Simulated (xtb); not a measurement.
# triplet HOF: a first try and a second

Wanted: the energy of triplet HOF, GFN2-xTB (ALPB furane, reference state reference).

The calculation is run with xtb 6.7.1.

5 further runs of the same task are left out: 5 set aside as unsound or not needed.

**1. The molecule**

The species is HOF (3 atoms), meant as a triplet with charge 0. As SMILES of the parent species, `OF`. The shape is that of a GFN2-xTB optimisation. That shape belongs to the parent species and isn't relaxed for this state.

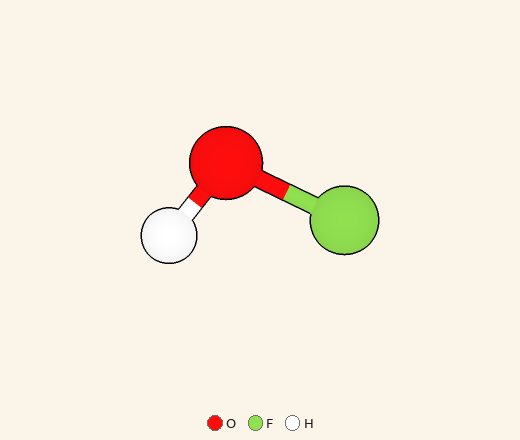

Viewed from a chosen angle; oxygen red, fluorine green, hydrogen white.

**2. First attempt**

Contents of xtb.inp:

```
$chrg 0
$spin 2
$scc
   broydamp=0.2
$end
```

Contents of input.xyz:

```xyz
3
hypofluorous acid
O      0.41443000    -0.19714000     0.20880000
F     -0.21200000     1.02044000    -0.00482000
H     -0.20243000    -0.82330000    -0.20398000
```

Run with:

```
$ xtb input.xyz -v --alpb furane reference --acc 0.1 --iterations 50 --etemp 100000 -I xtb.inp -P 1 > xtb.out
```

Output:

```text
* xtb version 6.7.1
[...]
      * Solvation model:               ALPB
        Solvent                        furane
[...]
        Solvent mass                       6.8070E+01 g/mol
[...]
          :  # basis functions                   9          :
[...]
          :  # electrons                        14          :
[...]
          :  Hamiltonian                  GFN2-xTB          :
[...]
          :  net charge                          0          :
          :  unpaired electrons                  2          :
[...]
   *** convergence criteria satisfied after 11 iterations ***
[...]
         ::                     SUMMARY                     ::
         :::::::::::::::::::::::::::::::::::::::::::::::::::::
         :: total energy             -10.559225240961 Eh    ::
         :: total w/o Gsasa/hb       -10.559827849456 Eh    ::
         :: gradient norm              1.342751235689 Eh/a0 ::
         :: HOMO-LUMO gap             11.358566827356 eV    ::
         ::.................................................::
         :: HOMO orbital eigv.        -7.909339118263 eV    ::
         :: LUMO orbital eigv.         3.449227709093 eV    ::
         ::.................................................::
         :: SCC energy               -10.575246793726 Eh    ::
         :: -> isotropic ES            0.012791898849 Eh    ::
         :: -> anisotropic ES          0.004448575836 Eh    ::
         :: -> anisotropic XC         -0.011197378280 Eh    ::
         :: -> dispersion             -0.000353069857 Eh    ::
         :: -> Gsolv                  -0.001282744984 Eh    ::
         ::    -> Gelec               -0.001885353478 Eh    ::
[...]
         8        1.3133           -0.2906629              -7.9093 (HOMO)
         9        0.7686            0.1267568               3.4492 (LUMO)
[...]
     #   Z          covCN         q      C6AA      α(0)
     1   8 O        1.683    -0.186    17.116     5.585
     2   9 F        0.879     0.220     7.680     3.274
     3   1 H        0.804    -0.035     3.802     3.063
[...]
     #   Z sym  total        # sym  WBO       # sym  WBO       # sym  WBO
 ---------------------------------------------------------------------------
     1   8 O    0.236 --     3 H    0.178
     2   9 F    0.059
     3   1 H    0.179 --     1 O    0.178
 ---------------------------------------------------------------------------
molecular dipole:
                 x           y           z       tot (Debye)
 q only:       -0.220       0.548      -0.062
   full:       -0.236       0.573      -0.068       1.585
molecular quadrupole (traceless):
[...]
          | TOTAL ENERGY              -10.559225240961 Eh   |
          | GRADIENT NORM               1.342751235689 Eh/α |
          | HOMO-LUMO GAP              11.358566827356 eV   |
           -------------------------------------------------
[...]
```

Standard error:

```text
normal termination of xtb
```

It took 0.039 s on 1 thread of Intel Xeon Platinum 8259CL at 2.50GHz (Skylake/Cascade Lake), shared host.

**3. Reading the log**

The program ended normally, but the settings are unsound, so its numbers aren't properties of the molecule.

What is wrong: the electronic temperature is far too high. To mend it: etemp at its default in place of 100000.

**4. The mended input**

Contents of input.inp:

```
$chrg 0
$spin 2
$scc
   broydamp=0.2
$end
```

Contents of struc.sdf:

```

     RDKit          3D

  3  2  0  0  0  0  0  0  0  0999 V2000
    0.4144   -0.1971    0.2088 O   0  0  0  0  0  0  0  0  0  0  0  0
   -0.2120    1.0204   -0.0048 F   0  0  0  0  0  0  0  0  0  0  0  0
   -0.2024   -0.8233   -0.2040 H   0  0  0  0  0  0  0  0  0  0  0  0
  2  1  1  0
  3  1  1  0
M  END
$$$$
```

Run with:

```
$ xtb struc.sdf --acc 0.1 --iterations 50 -I input.inp -v --gfn 2 --alpb furane reference -P 1 > run.log 2> xtb.err
```

Output (excerpt; [...] marks lines left out):

```text
* xtb version 6.7.1
[...]
      * Solvation model:               ALPB
        Solvent                        furane
[...]
        Solvent mass                       6.8070E+01 g/mol
[...]
          :  # basis functions                   9          :
[...]
          :  # electrons                        14          :
[...]
          :  Hamiltonian                  GFN2-xTB          :
[...]
          :  net charge                          0          :
          :  unpaired electrons                  2          :
[...]
   *** convergence criteria satisfied after 11 iterations ***
[...]
         ::                     SUMMARY                     ::
         :::::::::::::::::::::::::::::::::::::::::::::::::::::
         :: total energy              -8.944418858198 Eh    ::
         :: total w/o Gsasa/hb        -8.945007996960 Eh    ::
         :: gradient norm              0.632295937340 Eh/a0 ::
         :: HOMO-LUMO gap              9.320238712624 eV    ::
         ::.................................................::
         :: HOMO orbital eigv.        -6.405927118590 eV    ::
         :: LUMO orbital eigv.         2.914311594034 eV    ::
         ::.................................................::
         :: SCC energy                -8.960441877552 Eh    ::
         :: -> isotropic ES            0.017220929883 Eh    ::
         :: -> anisotropic ES         -0.003216626429 Eh    ::
         :: -> anisotropic XC         -0.009643234800 Eh    ::
         :: -> dispersion             -0.000266654382 Eh    ::
         :: -> Gsolv                  -0.002976942344 Eh    ::
         ::    -> Gelec               -0.003566081106 Eh    ::
[...]
         8        1.0000           -0.2354135              -6.4059 (HOMO)
         9                          0.1070990               2.9143 (LUMO)
[...]
molecular dipole:
                 x           y           z       tot (Debye)
 q only:       -0.312      -0.689      -0.250
   full:       -0.425      -0.799      -0.325       2.443
molecular quadrupole (traceless):
[...]
          | TOTAL ENERGY               -8.944418858198 Eh   |
          | GRADIENT NORM               0.632295937340 Eh/α |
          | HOMO-LUMO GAP               9.320238712624 eV   |
           -------------------------------------------------
[...]
```

Standard error:

```text
normal termination of xtb
```

It took 0.034 s on 1 thread of Intel Xeon Platinum 8259CL at 2.50GHz (Skylake/Cascade Lake), shared host.

**5. Results**

At GFN2-xTB (ALPB furane, reference state reference):

| quantity | value |
| --- | --- |
| total energy | -8.94442 Eh |
| dipole moment | 2.44 D |
| HOMO energy (partly filled) | -6.41 eV |
| LUMO energy | 2.91 eV |
| dispersion energy | -0.70 kJ/mol |
| solvent term in the energy | -7.8 kJ/mol |
| mean polarisability (D4 model) | 10.7 bohr³ |

**Reading.** The first attempt's energy was -43.941 eV off this one.
